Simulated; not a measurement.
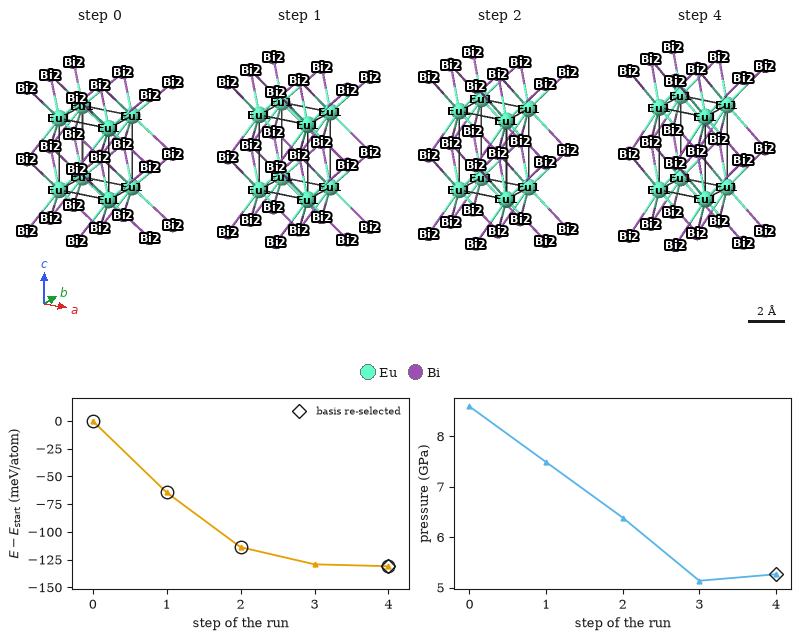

Frames of a relaxation of crystalline EuBi (built on the WC type), marked on the history of the run. Style: ball-and-stick. Shown: the cell of the calculation, slightly off an axis.

These are results of an electronic-structure code, DFT PBE+U, scalar-relativistic, plane waves, PAW, not measurements. Set-up: plane-wave cutoff 420 eV; k-point mesh 8 × 8 × 8; occupations gaussian; smearing width 0.05 eV; U Eu 6.0 eV; collinear spin; cell relaxed at fixed volume; force threshold 0.04 eV/Å; at most 40 steps.

> What happens along the run?

The energy falls by 131 meV per atom in 3 accepted moves (4 points after the start). All forces vanish by symmetry, so only the cell relaxes. The pressure goes from 8.59 to 5.26 GPa. At 1 point the geometry stayed and the basis and grid were re-selected for the new cell (energy shift of 1.7 meV per atom at most each time). The atoms keep their places relative to the cell (all moves are under 0.005 Å). The drawn cell changes at constant volume: a = b 4.229 → 3.941 Å (−6.8 %), c 4.127 → 4.752 Å (+15.1 %). Some distances before and after: Eu1–Bi2 3.197 → 3.290 Å. Bond angles that change, for instance: Bi2–Eu1–Bi2 80.4° → 92.5°, Eu1–Bi2–Eu1 80.4° → 92.5°, Bi2–Eu1–Bi2 82.8° → 73.6°. The space group stays P-6m2 (No. 187). From step 0 to 1: energy −64.4 meV per atom. From step 1 to 2: energy −49.3 meV per atom. From step 2 to 4: energy −17.2 meV per atom.

```tsv
step	E − E(0), meV/atom	pressure, GPa	note
0	0.00	8.59	
1	-64.43	7.49	
2	-113.70	6.39	
3	-129.17	5.14	
4	-130.89	5.26	same geometry, new basis
```

The PBE+U fixed-volume relaxation behind this (2 atoms in its input) took 54 s of wall time on 2 threads of AMD EPYC 7R43 (Zen 3), with a peak memory of 0.59 GiB. The command was `dft run input.yaml --threads 2 --pin off --max-ram 2662MiB --backend cpu --events-out ev --progress --plain --runs-dir out`. The host was shared with other jobs. The program was a development build.
